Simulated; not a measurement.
Molecular dynamics of TiN2H5Cl2F (part 1 of 4)

- system: TiN2H5Cl2F
- method: RKS BLYP-D4/def2-SVP

It belongs to a series of runs on one base structure; here: dynamics from the highest image of the converged band. Figures and captions count atoms from 1; the log counts them from 0 in places.

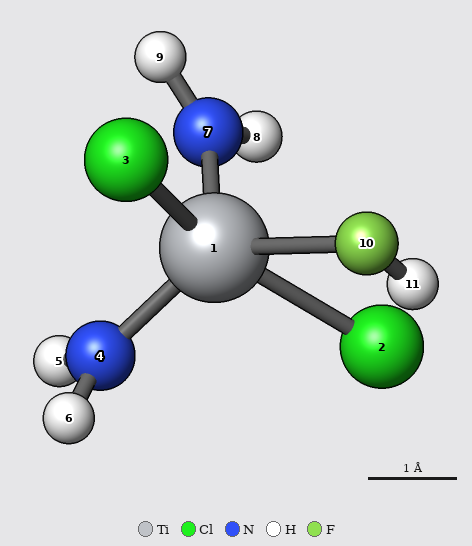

The structure as given in the input (ball-and-stick view, seen at a tilt; atoms are numbered from 1 in the order of the input). Sticks mark near contacts. Bond lengths as drawn: Cl–Ti 2.26 to 2.43 Å, F–H 0.99 Å, F–Ti 2.28 Å, H–N 1.02 to 1.03 Å and N–Ti 1.86 to 1.87 Å.

Input file
```yaml
crystal:
  periodic: [false, false, false]
  atoms:
    - { symbol: Ti, position_ang: [0.068838, -0.214823, -0.05089] }
    - { symbol: Cl, position_ang: [-0.77562, -0.534626, 2.200884] }
    - { symbol: Cl, position_ang: [1.792989, -0.106843, -1.500558] }
    - { symbol: "N", position_ang: [-0.820275, 1.384098, -0.432688] }
    - { symbol: H, position_ang: [-1.784364, 1.489788, -0.764158] }
    - { symbol: H, position_ang: [-0.366475, 2.303431, -0.353376] }
    - { symbol: "N", position_ang: [-0.991553, -1.538109, -0.807519] }
    - { symbol: H, position_ang: [-1.761279, -1.986251, -0.297768] }
    - { symbol: H, position_ang: [-0.867088, -1.932977, -1.746056] }
    - { symbol: F, position_ang: [1.765533, -0.870206, 1.329962] }
    - { symbol: H, position_ang: [1.085795, -0.928083, 2.046667] }
basis:
  gaussian: { orbitals: def2-SVP }
hamiltonian:
  xc: blyp
  dispersion: d4
md:
  timestep: 0.5
  n_steps: 200
  ensemble: nve
  temperature: 300.0
  initial_velocities: maxwell_boltzmann
  seed: 8515
```

Machine: 4 threads of Arm Neoverse V1, 24 GiB of memory available, shared host.

Command:
```bash
dft run input.yaml --threads 4 --pin off --max-ram 5120MiB --backend cpu --events-out ev --progress --plain --runs-dir out
```

Output
```
Engine: dft, aarch64-unknown-linux-gnu
Functional definition: BLYP
  parameter beta = 0.0042
  parameter a = 0.04918
  parameter b = 0.132
  parameter c = 0.2533
  parameter d = 0.349
  exchange = b88_x(beta = beta)
  correlation = lyp_c(a = a, b = b, c = c, d = d)
1552 factors; their error is unknown
mean field evaluation 1: about -53907.9341 eV, gradient 1.0e2 eV
mean field evaluation 2: about -53480.0830 eV, gradient 4.2e2 eV
mean field evaluation 4: about -53844.7970 eV, gradient 2.3e2 eV
mean field evaluation 8: about -53928.7217 eV, gradient 1.9e-1 eV
mean field -53928.72180813 eV, -1981.8439722481 hartree, gradient 1.6e-5 eV, S^2 0.000000; 0 other end points of the search recorded, 0 dependent functions left out
the calculation of the forces begins
reference -53928.72229753 eV, -1981.8439902332 hartree; 42, 42 occupied and 92, 92 virtual orbitals, 1552 factors
md step     0: t =     0.00 fs  T =   300.0 K  F+E_penalty+E_count = -53929.39596902 eV  E_kin = 0.349002 eV  conserved = -53929.04696703 eV  (51 SCF iters)
these checks for a lower state are left out or cut short: starts, cluster_reference, orbital_swaps, neighbouring_geometries, increment
1552 factors; their error is unknown
mean field evaluation 16: about -53928.7161 eV, gradient 6.1e-5 eV
mean field -53928.71608087 eV, -1981.8437617753 hartree, gradient 1.7e-5 eV, S^2 0.000000; 0 other end points of the search recorded, 0 dependent functions left out
the calculation of the forces begins
reference -53928.71657023 eV, -1981.8437797590 hartree; 42, 42 occupied and 92, 92 virtual orbitals, 1552 factors
md step     1: t =     0.50 fs  T =   295.0 K  F+E_penalty+E_count = -53929.39005167 eV  E_kin = 0.343201 eV  conserved = -53929.04685090 eV  (37 SCF iters, 3 dispersion substeps)
[... from here on the SCF iterations and repeated set-up lines of each step are left out, up to the last step ...]
md step     2: t =     1.00 fs  T =   281.7 K  F+E_penalty+E_count = -53929.37423513 eV  E_kin = 0.327706 eV  conserved = -53929.04652931 eV  (36 SCF iters, 3 dispersion substeps)
md step     3: t =     1.50 fs  T =   264.3 K  F+E_penalty+E_count = -53929.35357560 eV  E_kin = 0.307448 eV  conserved = -53929.04612779 eV  (36 SCF iters, 3 dispersion substeps)
md step     4: t =     2.00 fs  T =   248.1 K  F+E_penalty+E_count = -53929.33437776 eV  E_kin = 0.288577 eV  conserved = -53929.04580034 eV  (37 SCF iters, 3 dispersion substeps)
md step     5: t =     2.50 fs  T =   237.4 K  F+E_penalty+E_count = -53929.32179120 eV  E_kin = 0.276126 eV  conserved = -53929.04566551 eV  (35 SCF iters, 3 dispersion substeps)
md step     6: t =     3.00 fs  T =   234.0 K  F+E_penalty+E_count = -53929.31796627 eV  E_kin = 0.272213 eV  conserved = -53929.04575285 eV  (36 SCF iters, 3 dispersion substeps)
md step     7: t =     3.50 fs  T =   236.9 K  F+E_penalty+E_count = -53929.32156871 eV  E_kin = 0.275569 eV  conserved = -53929.04599970 eV  (36 SCF iters, 3 dispersion substeps)
md step     8: t =     4.00 fs  T =   242.8 K  F+E_penalty+E_count = -53929.32872235 eV  E_kin = 0.282428 eV  conserved = -53929.04629463 eV  (36 SCF iters, 3 dispersion substeps)
md step     9: t =     4.50 fs  T =   247.7 K  F+E_penalty+E_count = -53929.33473475 eV  E_kin = 0.288202 eV  conserved = -53929.04653230 eV  (36 SCF iters, 3 dispersion substeps)
md step    10: t =     5.00 fs  T =   248.5 K  F+E_penalty+E_count = -53929.33578144 eV  E_kin = 0.289138 eV  conserved = -53929.04664303 eV  (37 SCF iters, 3 dispersion substeps)
md step    11: t =     5.50 fs  T =   243.7 K  F+E_penalty+E_count = -53929.33005664 eV  E_kin = 0.283459 eV  conserved = -53929.04659812 eV  (36 SCF iters, 3 dispersion substeps)
md step    12: t =     6.00 fs  T =   233.7 K  F+E_penalty+E_count = -53929.31825559 eV  E_kin = 0.271845 eV  conserved = -53929.04641012 eV  (36 SCF iters, 3 dispersion substeps)
md step    13: t =     6.50 fs  T =   221.1 K  F+E_penalty+E_count = -53929.30335830 eV  E_kin = 0.257221 eV  conserved = -53929.04613732 eV  (36 SCF iters, 3 dispersion substeps)
md step    14: t =     7.00 fs  T =   209.6 K  F+E_penalty+E_count = -53929.28967612 eV  E_kin = 0.243799 eV  conserved = -53929.04587730 eV  (36 SCF iters, 3 dispersion substeps)
md step    15: t =     7.50 fs  T =   202.5 K  F+E_penalty+E_count = -53929.28130143 eV  E_kin = 0.235566 eV  conserved = -53929.04573505 eV  (36 SCF iters, 3 dispersion substeps)
md step    16: t =     8.00 fs  T =   201.7 K  F+E_penalty+E_count = -53929.28047173 eV  E_kin = 0.234697 eV  conserved = -53929.04577493 eV  (36 SCF iters, 3 dispersion substeps)
md step    17: t =     8.50 fs  T =   206.8 K  F+E_penalty+E_count = -53929.28658277 eV  E_kin = 0.240596 eV  conserved = -53929.04598666 eV  (35 SCF iters, 3 dispersion substeps)
md step    18: t =     9.00 fs  T =   215.0 K  F+E_penalty+E_count = -53929.29635878 eV  E_kin = 0.250071 eV  conserved = -53929.04628776 eV  (36 SCF iters, 3 dispersion substeps)
md step    19: t =     9.50 fs  T =   222.3 K  F+E_penalty+E_count = -53929.30513694 eV  E_kin = 0.258579 eV  conserved = -53929.04655831 eV  (35 SCF iters, 3 dispersion substeps)
md step    20: t =    10.00 fs  T =   225.3 K  F+E_penalty+E_count = -53929.30873282 eV  E_kin = 0.262044 eV  conserved = -53929.04668859 eV  (36 SCF iters, 3 dispersion substeps)
md step    21: t =    10.50 fs  T =   222.2 K  F+E_penalty+E_count = -53929.30513443 eV  E_kin = 0.258509 eV  conserved = -53929.04662584 eV  (36 SCF iters, 3 dispersion substeps)
md step    22: t =    11.00 fs  T =   213.9 K  F+E_penalty+E_count = -53929.29529934 eV  E_kin = 0.248896 eV  conserved = -53929.04640303 eV  (36 SCF iters, 3 dispersion substeps)
md step    23: t =    11.50 fs  T =   203.3 K  F+E_penalty+E_count = -53929.28262751 eV  E_kin = 0.236497 eV  conserved = -53929.04613045 eV  (36 SCF iters, 3 dispersion substeps)
md step    24: t =    12.00 fs  T =   193.7 K  F+E_penalty+E_count = -53929.27127025 eV  E_kin = 0.225329 eV  conserved = -53929.04594107 eV  (36 SCF iters, 3 dispersion substeps)
md step    25: t =    12.50 fs  T =   187.6 K  F+E_penalty+E_count = -53929.26410857 eV  E_kin = 0.218191 eV  conserved = -53929.04591771 eV  (36 SCF iters, 3 dispersion substeps)
md step    26: t =    13.00 fs  T =   185.2 K  F+E_penalty+E_count = -53929.26149151 eV  E_kin = 0.215441 eV  conserved = -53929.04605069 eV  (36 SCF iters, 3 dispersion substeps)
md step    27: t =    13.50 fs  T =   184.9 K  F+E_penalty+E_count = -53929.26136354 eV  E_kin = 0.215108 eV  conserved = -53929.04625553 eV  (25 SCF iters, 3 dispersion substeps)
md step    28: t =    14.00 fs  T =   184.0 K  F+E_penalty+E_count = -53929.26054021 eV  E_kin = 0.214113 eV  conserved = -53929.04642762 eV  (37 SCF iters, 3 dispersion substeps)
md step    29: t =    14.50 fs  T =   180.4 K  F+E_penalty+E_count = -53929.25632749 eV  E_kin = 0.209837 eV  conserved = -53929.04649015 eV  (36 SCF iters, 3 dispersion substeps)
md step    30: t =    15.00 fs  T =   173.1 K  F+E_penalty+E_count = -53929.24774104 eV  E_kin = 0.201326 eV  conserved = -53929.04641541 eV  (36 SCF iters, 3 dispersion substeps)
md step    31: t =    15.50 fs  T =   163.1 K  F+E_penalty+E_count = -53929.23595725 eV  E_kin = 0.189729 eV  conserved = -53929.04622868 eV  (36 SCF iters, 3 dispersion substeps)
md step    32: t =    16.00 fs  T =   152.9 K  F+E_penalty+E_count = -53929.22390983 eV  E_kin = 0.177905 eV  conserved = -53929.04600449 eV  (37 SCF iters, 3 dispersion substeps)
md step    33: t =    16.50 fs  T =   145.5 K  F+E_penalty+E_count = -53929.21510881 eV  E_kin = 0.169262 eV  conserved = -53929.04584670 eV  (36 SCF iters, 3 dispersion substeps)
md step    34: t =    17.00 fs  T =   142.9 K  F+E_penalty+E_count = -53929.21203062 eV  E_kin = 0.166189 eV  conserved = -53929.04584164 eV  (36 SCF iters, 3 dispersion substeps)
md step    35: t =    17.50 fs  T =   145.1 K  F+E_penalty+E_count = -53929.21480876 eV  E_kin = 0.168806 eV  conserved = -53929.04600297 eV  (36 SCF iters, 3 dispersion substeps)
md step    36: t =    18.00 fs  T =   150.2 K  F+E_penalty+E_count = -53929.22103766 eV  E_kin = 0.174784 eV  conserved = -53929.04625318 eV  (36 SCF iters, 3 dispersion substeps)
md step    37: t =    18.50 fs  T =   155.1 K  F+E_penalty+E_count = -53929.22694540 eV  E_kin = 0.180479 eV  conserved = -53929.04646647 eV  (36 SCF iters, 3 dispersion substeps)
md step    38: t =    19.00 fs  T =   157.1 K  F+E_penalty+E_count = -53929.22929617 eV  E_kin = 0.182753 eV  conserved = -53929.04654354 eV  (36 SCF iters, 3 dispersion substeps)
md step    39: t =    19.50 fs  T =   155.1 K  F+E_penalty+E_count = -53929.22691565 eV  E_kin = 0.180454 eV  conserved = -53929.04646160 eV  (36 SCF iters, 3 dispersion substeps)
md step    40: t =    20.00 fs  T =   150.3 K  F+E_penalty+E_count = -53929.22107401 eV  E_kin = 0.174802 eV  conserved = -53929.04627206 eV  (37 SCF iters, 3 dispersion substeps)
md step    41: t =    20.50 fs  T =   145.0 K  F+E_penalty+E_count = -53929.21472247 eV  E_kin = 0.168658 eV  conserved = -53929.04606425 eV  (25 SCF iters, 3 dispersion substeps)
md step    42: t =    21.00 fs  T =   142.0 K  F+E_penalty+E_count = -53929.21110724 eV  E_kin = 0.165180 eV  conserved = -53929.04592748 eV  (35 SCF iters, 3 dispersion substeps)
md step    43: t =    21.50 fs  T =   143.1 K  F+E_penalty+E_count = -53929.21235458 eV  E_kin = 0.166431 eV  conserved = -53929.04592311 eV  (36 SCF iters, 3 dispersion substeps)
md step    44: t =    22.00 fs  T =   148.2 K  F+E_penalty+E_count = -53929.21850109 eV  E_kin = 0.172440 eV  conserved = -53929.04606119 eV  (36 SCF iters, 3 dispersion substeps)
md step    45: t =    22.50 fs  T =   155.6 K  F+E_penalty+E_count = -53929.22734183 eV  E_kin = 0.181051 eV  conserved = -53929.04629070 eV  (36 SCF iters, 3 dispersion substeps)
md step    46: t =    23.00 fs  T =   162.2 K  F+E_penalty+E_count = -53929.23522828 eV  E_kin = 0.188708 eV  conserved = -53929.04652018 eV  (36 SCF iters, 3 dispersion substeps)
md step    47: t =    23.50 fs  T =   164.9 K  F+E_penalty+E_count = -53929.23849492 eV  E_kin = 0.191835 eV  conserved = -53929.04666042 eV  (36 SCF iters, 3 dispersion substeps)
md step    48: t =    24.00 fs  T =   161.8 K  F+E_penalty+E_count = -53929.23486873 eV  E_kin = 0.188209 eV  conserved = -53929.04665935 eV  (36 SCF iters, 3 dispersion substeps)
md step    49: t =    24.50 fs  T =   152.8 K  F+E_penalty+E_count = -53929.22431465 eV  E_kin = 0.177802 eV  conserved = -53929.04651305 eV  (36 SCF iters, 3 dispersion substeps)
md step    50: t =    25.00 fs  T =   140.0 K  F+E_penalty+E_count = -53929.20911298 eV  E_kin = 0.162851 eV  conserved = -53929.04626238 eV  (36 SCF iters, 3 dispersion substeps)
md step    51: t =    25.50 fs  T =   126.5 K  F+E_penalty+E_count = -53929.19320479 eV  E_kin = 0.147219 eV  conserved = -53929.04598544 eV  (36 SCF iters, 3 dispersion substeps)
md step    52: t =    26.00 fs  T =   116.2 K  F+E_penalty+E_count = -53929.18093255 eV  E_kin = 0.135149 eV  conserved = -53929.04578324 eV  (36 SCF iters, 3 dispersion substeps)
md step    53: t =    26.50 fs  T =   111.5 K  F+E_penalty+E_count = -53929.17544703 eV  E_kin = 0.129702 eV  conserved = -53929.04574528 eV  (36 SCF iters, 3 dispersion substeps)
md step    54: t =    27.00 fs  T =   113.0 K  F+E_penalty+E_count = -53929.17733275 eV  E_kin = 0.131430 eV  conserved = -53929.04590297 eV  (36 SCF iters, 3 dispersion substeps)
md step    55: t =    27.50 fs  T =   118.6 K  F+E_penalty+E_count = -53929.18415399 eV  E_kin = 0.137953 eV  conserved = -53929.04620108 eV  (26 SCF iters, 3 dispersion substeps)
md step    56: t =    28.00 fs  T =   124.5 K  F+E_penalty+E_count = -53929.19132626 eV  E_kin = 0.144811 eV  conserved = -53929.04651479 eV  (36 SCF iters, 3 dispersion substeps)
md step    57: t =    28.50 fs  T =   126.7 K  F+E_penalty+E_count = -53929.19404960 eV  E_kin = 0.147346 eV  conserved = -53929.04670406 eV  (36 SCF iters, 3 dispersion substeps)
md step    58: t =    29.00 fs  T =   122.7 K  F+E_penalty+E_count = -53929.18947030 eV  E_kin = 0.142794 eV  conserved = -53929.04667603 eV  (36 SCF iters, 3 dispersion substeps)
md step    59: t =    29.50 fs  T =   113.2 K  F+E_penalty+E_count = -53929.17810159 eV  E_kin = 0.131672 eV  conserved = -53929.04642992 eV  (36 SCF iters, 3 dispersion substeps)
md step    60: t =    30.00 fs  T =   101.2 K  F+E_penalty+E_count = -53929.16381329 eV  E_kin = 0.117748 eV  conserved = -53929.04606508 eV  (37 SCF iters, 3 dispersion substeps)
md step    61: t =    30.50 fs  T =    91.6 K  F+E_penalty+E_count = -53929.15227206 eV  E_kin = 0.106528 eV  conserved = -53929.04574454 eV  (36 SCF iters, 3 dispersion substeps)
md step    62: t =    31.00 fs  T =    88.4 K  F+E_penalty+E_count = -53929.14843191 eV  E_kin = 0.102815 eV  conserved = -53929.04561649 eV  (36 SCF iters, 3 dispersion substeps)
md step    63: t =    31.50 fs  T =    93.3 K  F+E_penalty+E_count = -53929.15426537 eV  E_kin = 0.108528 eV  conserved = -53929.04573742 eV  (36 SCF iters, 3 dispersion substeps)
md step    64: t =    32.00 fs  T =   104.7 K  F+E_penalty+E_count = -53929.16789080 eV  E_kin = 0.121845 eV  conserved = -53929.04604571 eV  (36 SCF iters, 3 dispersion substeps)
md step    65: t =    32.50 fs  T =   118.7 K  F+E_penalty+E_count = -53929.18448847 eV  E_kin = 0.138083 eV  conserved = -53929.04640510 eV  (36 SCF iters, 3 dispersion substeps)
md step    66: t =    33.00 fs  T =   130.4 K  F+E_penalty+E_count = -53929.19839030 eV  E_kin = 0.151713 eV  conserved = -53929.04667696 eV  (36 SCF iters, 3 dispersion substeps)
md step    67: t =    33.50 fs  T =   136.2 K  F+E_penalty+E_count = -53929.20524218 eV  E_kin = 0.158465 eV  conserved = -53929.04677737 eV  (36 SCF iters, 3 dispersion substeps)
md step    68: t =    34.00 fs  T =   134.7 K  F+E_penalty+E_count = -53929.20336773 eV  E_kin = 0.156678 eV  conserved = -53929.04669006 eV  (36 SCF iters, 3 dispersion substeps)
md step    69: t =    34.50 fs  T =   126.9 K  F+E_penalty+E_count = -53929.19407156 eV  E_kin = 0.147618 eV  conserved = -53929.04645385 eV  (37 SCF iters, 3 dispersion substeps)
md step    70: t =    35.00 fs  T =   116.0 K  F+E_penalty+E_count = -53929.18104200 eV  E_kin = 0.134897 eV  conserved = -53929.04614543 eV  (26 SCF iters, 3 dispersion substeps)
md step    71: t =    35.50 fs  T =   105.9 K  F+E_penalty+E_count = -53929.16911912 eV  E_kin = 0.123254 eV  conserved = -53929.04586498 eV  (36 SCF iters, 3 dispersion substeps)
md step    72: t =    36.00 fs  T =   100.6 K  F+E_penalty+E_count = -53929.16269272 eV  E_kin = 0.116980 eV  conserved = -53929.04571251 eV  (36 SCF iters, 3 dispersion substeps)
md step    73: t =    36.50 fs  T =   101.8 K  F+E_penalty+E_count = -53929.16412997 eV  E_kin = 0.118378 eV  conserved = -53929.04575160 eV  (36 SCF iters, 3 dispersion substeps)
md step    74: t =    37.00 fs  T =   109.0 K  F+E_penalty+E_count = -53929.17280531 eV  E_kin = 0.126830 eV  conserved = -53929.04597505 eV  (36 SCF iters, 3 dispersion substeps)
md step    75: t =    37.50 fs  T =   119.4 K  F+E_penalty+E_count = -53929.18522882 eV  E_kin = 0.138927 eV  conserved = -53929.04630212 eV  (37 SCF iters, 3 dispersion substeps)
md step    76: t =    38.00 fs  T =   128.7 K  F+E_penalty+E_count = -53929.19631180 eV  E_kin = 0.149702 eV  conserved = -53929.04660976 eV  (36 SCF iters, 3 dispersion substeps)
md step    77: t =    38.50 fs  T =   132.8 K  F+E_penalty+E_count = -53929.20129300 eV  E_kin = 0.154515 eV  conserved = -53929.04677814 eV  (36 SCF iters, 3 dispersion substeps)
md step    78: t =    39.00 fs  T =   129.7 K  F+E_penalty+E_count = -53929.19761684 eV  E_kin = 0.150886 eV  conserved = -53929.04673057 eV  (35 SCF iters, 3 dispersion substeps)
md step    79: t =    39.50 fs  T =   120.0 K  F+E_penalty+E_count = -53929.18611525 eV  E_kin = 0.139650 eV  conserved = -53929.04646488 eV  (37 SCF iters, 3 dispersion substeps)
md step    80: t =    40.00 fs  T =   107.4 K  F+E_penalty+E_count = -53929.17099405 eV  E_kin = 0.124922 eV  conserved = -53929.04607156 eV  (36 SCF iters, 3 dispersion substeps)
md step    81: t =    40.50 fs  T =    96.8 K  F+E_penalty+E_count = -53929.15838241 eV  E_kin = 0.112667 eV  conserved = -53929.04571519 eV  (36 SCF iters, 3 dispersion substeps)
md step    82: t =    41.00 fs  T =    93.0 K  F+E_penalty+E_count = -53929.15378673 eV  E_kin = 0.108225 eV  conserved = -53929.04556184 eV  (36 SCF iters, 3 dispersion substeps)
md step    83: t =    41.50 fs  T =    97.9 K  F+E_penalty+E_count = -53929.15957163 eV  E_kin = 0.113889 eV  conserved = -53929.04568312 eV  (36 SCF iters, 3 dispersion substeps)
md step    84: t =    42.00 fs  T =   109.9 K  F+E_penalty+E_count = -53929.17387896 eV  E_kin = 0.127867 eV  conserved = -53929.04601176 eV  (36 SCF iters, 3 dispersion substeps)
md step    85: t =    42.50 fs  T =   124.9 K  F+E_penalty+E_count = -53929.19163152 eV  E_kin = 0.145244 eV  conserved = -53929.04638791 eV  (26 SCF iters, 3 dispersion substeps)
md step    86: t =    43.00 fs  T =   137.8 K  F+E_penalty+E_count = -53929.20694836 eV  E_kin = 0.160293 eV  conserved = -53929.04665535 eV  (36 SCF iters, 3 dispersion substeps)
md step    87: t =    43.50 fs  T =   145.1 K  F+E_penalty+E_count = -53929.21555939 eV  E_kin = 0.168828 eV  conserved = -53929.04673136 eV  (36 SCF iters, 3 dispersion substeps)
md step    88: t =    44.00 fs  T =   145.7 K  F+E_penalty+E_count = -53929.21614282 eV  E_kin = 0.169524 eV  conserved = -53929.04661859 eV  (36 SCF iters, 3 dispersion substeps)
md step    89: t =    44.50 fs  T =   140.9 K  F+E_penalty+E_count = -53929.21034319 eV  E_kin = 0.163962 eV  conserved = -53929.04638104 eV  (36 SCF iters, 3 dispersion substeps)
md step    90: t =    45.00 fs  T =   133.8 K  F+E_penalty+E_count = -53929.20180077 eV  E_kin = 0.155688 eV  conserved = -53929.04611261 eV  (36 SCF iters, 3 dispersion substeps)
md step    91: t =    45.50 fs  T =   127.9 K  F+E_penalty+E_count = -53929.19467611 eV  E_kin = 0.148767 eV  conserved = -53929.04590898 eV  (36 SCF iters, 3 dispersion substeps)
md step    92: t =    46.00 fs  T =   125.8 K  F+E_penalty+E_count = -53929.19214122 eV  E_kin = 0.146303 eV  conserved = -53929.04583856 eV  (36 SCF iters, 3 dispersion substeps)
md step    93: t =    46.50 fs  T =   128.4 K  F+E_penalty+E_count = -53929.19530854 eV  E_kin = 0.149391 eV  conserved = -53929.04591716 eV  (35 SCF iters, 3 dispersion substeps)
md step    94: t =    47.00 fs  T =   134.8 K  F+E_penalty+E_count = -53929.20297007 eV  E_kin = 0.156864 eV  conserved = -53929.04610578 eV  (35 SCF iters, 3 dispersion substeps)
md step    95: t =    47.50 fs  T =   142.6 K  F+E_penalty+E_count = -53929.21219425 eV  E_kin = 0.165863 eV  conserved = -53929.04633113 eV  (34 SCF iters, 3 dispersion substeps)
md step    96: t =    48.00 fs  T =   148.7 K  F+E_penalty+E_count = -53929.21946905 eV  E_kin = 0.172953 eV  conserved = -53929.04651571 eV  (36 SCF iters, 3 dispersion substeps)
md step    97: t =    48.50 fs  T =   150.7 K  F+E_penalty+E_count = -53929.22192835 eV  E_kin = 0.175328 eV  conserved = -53929.04660065 eV  (37 SCF iters, 3 dispersion substeps)
md step    98: t =    49.00 fs  T =   147.6 K  F+E_penalty+E_count = -53929.21828994 eV  E_kin = 0.171731 eV  conserved = -53929.04655930 eV  (36 SCF iters, 3 dispersion substeps)
md step    99: t =    49.50 fs  T =   140.0 K  F+E_penalty+E_count = -53929.20927250 eV  E_kin = 0.162867 eV  conserved = -53929.04640598 eV  (35 SCF iters, 3 dispersion substeps)
```

Run time: the BLYP-D4/def2-SVP dynamics run behind this (11 atoms in its input) took 7.6 min of wall time on 4 threads of Arm Neoverse V1. The machine was shared, and the program was a development build.
